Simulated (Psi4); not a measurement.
**Be2S2 ((BeS)2 ring): CAM-B3LYP/def2-SVPD**

Aim: the vertical electron affinity of Be2S2 ((BeS)2 ring) at CAM-B3LYP/def2-SVPD, from 2 runs. 

Program for the calculation: Psi4 1.11.

5 further runs of the same task are left out: 2 that didn't finish, 3 set aside as unsound or not needed.

## 1. The system as given

Be2S2 has 4 atoms, charge 0, and is taken as a singlet. Geometry: a GFN2-xTB relaxation, a rough one for these elements and not checked as a minimum.

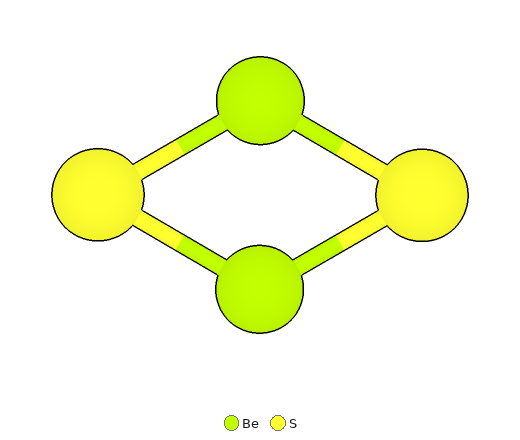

The structure, seen from a chosen angle (beryllium green, sulfur yellow).

## 2. The energy at CAM-B3LYP/def2-SVPD

be2s2.dat reads:

```
memory 1600 mb

molecule {
  Be    -0.163610     0.458440    -0.865020
  S      1.547970     0.711670     0.078920
  Be     0.163550    -0.458440     0.865820
  S     -1.547910    -0.711670    -0.079720
  symmetry c1
  no_reorient
  no_com
}

set reference rks
set puream true
set e_convergence 1e-09
set d_convergence 1e-08
set scf_type pk
set dft_radial_points 99
set dft_spherical_points 590

energy("cam-b3lyp/def2-SVPD")
print_variables()
```

Run with:

```bash
psi4 -i be2s2.dat -o be2s2.out -n 1
```

be2s2.out (excerpt; [...] marks lines left out):

```text
[...]
  Running in c1 symmetry.
[...]
  Nuclear repulsion =  112.621846743421230
[...]
  Multiplicity = 1
[...]
  Nalpha       = 20
  Nbeta        = 20
[...]
    Number of basis functions: 78
[...]
   @RKS iter   1:  -825.54549570623840   -4.47083e-01   6.39621e-03 DIIS/ADIIS
[...]
   @RKS iter  10:  -825.70222988535124   -2.04636e-12   8.36319e-09 DIIS
[...]
    Orbital Energies [Eh]
    ---------------------
    Doubly Occupied:
       1A    -88.899839     2A    -88.899800     3A     -7.994123
       4A     -7.994080     5A     -5.960806     6A     -5.960805
       7A     -5.960744     8A     -5.960728     9A     -5.957718
      10A     -5.957701    11A     -4.186324    12A     -4.185680
      13A     -0.785647    14A     -0.755244    15A     -0.446941
      16A     -0.383118    17A     -0.372574    18A     -0.358682
      19A     -0.354885    20A     -0.299203
[...]
  @RKS Final Energy:  -825.70222988535124
   => Energetics <=
    Nuclear Repulsion Energy =            112.6218467434212300
    One-Electron Energy =               -1363.3133512944777976
    Two-Electron Energy =                 468.3837823050199631
    DFT Exchange-Correlation Energy =     -43.3945076393146039
    Empirical Dispersion Energy =           0.0000000000000000
    VV10 Nonlocal Energy =                  0.0000000000000000
    Total Energy =                       -825.7022298853512439
[...]
 Multipole Moments:
 ------------------------------------------------------------------------------------
     Multipole            Electronic (a.u.)      Nuclear  (a.u.)        Total (a.u.)
 ------------------------------------------------------------------------------------
 L = 1.  Multiply by 2.5417464519 to convert [e a0] to [Debye]
 Dipole X            :         -0.0013525            0.0013606            0.0000081
 Dipole Y            :         -0.0004065            0.0000000           -0.0004065
 Dipole Z            :          0.0200954           -0.0181414            0.0019540
 Magnitude           :                                                    0.0019959
[...]
```

Run time: 23 s. Hardware: 1 thread of Intel Xeon at 2.50GHz (Skylake/Cascade Lake), shared host; peak memory 0.76 GiB.

## 3. The doublet anion: energy and forces at UCAM-B3LYP/def2-SVPD

be2s2.xyz reads:

```xyz
4
Be2S2
Be    -0.163610     0.458440    -0.865020
S      1.547970     0.711670     0.078920
Be     0.163550    -0.458440     0.865820
S     -1.547910    -0.711670    -0.079720
```

run_ase.py reads:

```python
import numpy as np
from ase.calculators.psi4 import Psi4
from ase.io import read

atoms = read('be2s2.xyz')
calc = Psi4(atoms=atoms, method='cam-b3lyp', basis='def2-SVPD', memory='1600MB', num_threads=1, charge=-1, multiplicity=2, label='be2s2', reference='uks')
calc.psi4.set_options({'puream': True, 'e_convergence': 1e-09, 'd_convergence': 1e-08, 'scf_type': 'pk', 'dft_radial_points': 99, 'dft_spherical_points': 590, 'maxiter': 200})
atoms.calc = calc

forces = atoms.get_forces()
print(f'energy: {atoms.get_potential_energy():.6f} eV')
print('forces / eV A^-1')
print(np.round(forces, 5))
```

Run with:

```bash
python run_ase.py
```

be2s2.dat (excerpt; [...] marks lines left out):

```text
[...]
  Running in c1 symmetry.
[...]
  Nuclear repulsion =  112.621846743421230
[...]
  Multiplicity = 2
[...]
  Nalpha       = 21
  Nbeta        = 20
[...]
    Number of basis functions: 78
[...]
   @UKS iter   1:  -825.54446288255372   -4.46050e-01   6.93465e-03 DIIS/ADIIS
[...]
   @UKS iter  14:  -825.75600988614360   -5.68434e-12   5.36835e-09 DIIS
[...]
   @S^2 Observed:                7.700915326E-01
[...]
  @UKS Final Energy:  -825.75600988614360
   => Energetics <=
    Nuclear Repulsion Energy =            112.6218467434212300
    One-Electron Energy =               -1370.7551256856268083
    Two-Electron Energy =                 475.8714298211613141
    DFT Exchange-Correlation Energy =     -43.4941607650993376
    Empirical Dispersion Energy =           0.0000000000000000
    VV10 Nonlocal Energy =                  0.0000000000000000
    Total Energy =                       -825.7560098861436018
[...]
 Multipole Moments:
 ------------------------------------------------------------------------------------
     Multipole            Electronic (a.u.)      Nuclear  (a.u.)        Total (a.u.)
 ------------------------------------------------------------------------------------
 L = 1.  Multiply by 2.5417464519 to convert [e a0] to [Debye]
 Dipole X            :         -0.0010222            0.0000902           -0.0009320
 Dipole Y            :          0.0024159            0.0000000            0.0024159
 Dipole Z            :         -0.0032844           -0.0012030           -0.0044874
 Magnitude           :                                                    0.0051809
[...]
  -Total Gradient:
     Atom            X                  Y                   Z
    ------   -----------------  -----------------  -----------------
       1        0.003272801878    -0.007486466802     0.014645516096
       2        0.011449626429     0.005417528516     0.000301923195
       3       -0.003299829967     0.007526678542    -0.014655518448
       4       -0.011422525862    -0.005457871450    -0.000292158273
[...]
```

Standard output:

```text
energy: -22469.965547 eV
forces / eV A^-1
[[-0.16829  0.38497 -0.7531 ]
 [-0.58876 -0.27858 -0.01553]
 [ 0.16968 -0.38704  0.75362]
 [ 0.58737  0.28066  0.01502]]
```

It took 60 s on 1 thread of Intel Xeon at 2.50GHz (Skylake/Cascade Lake), shared host; peak memory 0.77 GiB.

## 4. Summary of results

Level: CAM-B3LYP/def2-SVPD.

| quantity | value |
| --- | --- |
| singlet Be2S2: total energy | -825.70223 Eh |
| singlet Be2S2: dipole moment | 0.01 D |
| singlet Be2S2: HOMO energy | -8.14 eV |
| singlet Be2S2: LUMO energy | -2.13 eV |
| singlet Be2S2: HOMO–LUMO gap | 6.02 eV |
| doublet anion: total energy | -825.75601 Eh |
| doublet anion: HOMO energy (highest over α and β) | -0.77 eV |
| doublet anion: LUMO energy (lowest over α and β) | 3.06 eV |
| doublet anion: ⟨S²⟩ | 0.770 |
| doublet anion: largest force on an atom | 0.864 eV/Å |
| vertical electron affinity (to the doublet anion) | 1.463 eV |

**Reading.** At fixed nuclei the extra electron is bound by 1.46 eV (141 kJ/mol).
